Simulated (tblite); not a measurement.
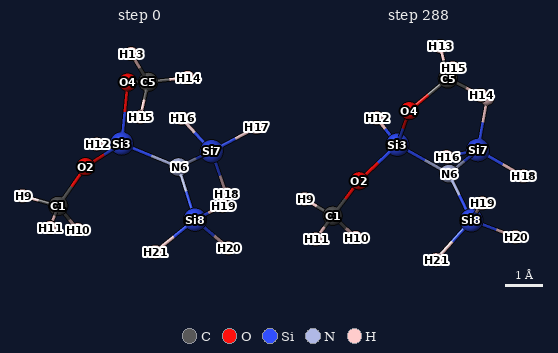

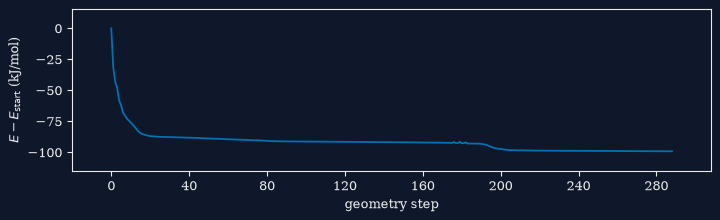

First and last geometry of a relaxation of C₂H₁₃NO₂Si₃, with the history of the run. A ball-and-stick model, seen at a tilt.

These are results of GFN2-xTB geometry optimisation, gas phase (tblite 0.8.0), not measurements. 

What do the curves and the structures tell?

Answer. It converged. The energy falls by 99.1 kJ/mol in 288 geometry steps. H15 moves most after the best rigid fit: 1.75 Å. By element the largest moves are H 1.75 Å, O 1.50 Å, C 0.58 Å, Si 0.41 Å, N 0.30 Å. Some distances before and after: Si3–O4 1.755 → 1.614 Å, O2–Si3 1.698 → 1.611 Å, C1–H11 1.130 → 1.091 Å, Si3–N6 1.714 → 1.747 Å. Bond angles that change, for instance: Si3–O4–C5 104.6° → 124.4°, C1–O2–Si3 113.8° → 124.8°, O4–Si3–H12 104.9° → 112.8°. Among other motions, groups turn about O4–C5 by about 145°, Si3–O4 by about 110°.

Cost: the GFN2-xTB geometry optimisation behind this (21 atoms in its input) took 8.1 s of wall time on one thread of Intel Xeon at 2.7 GHz, with a peak memory of 0.18 GiB. The host was shared with other jobs.
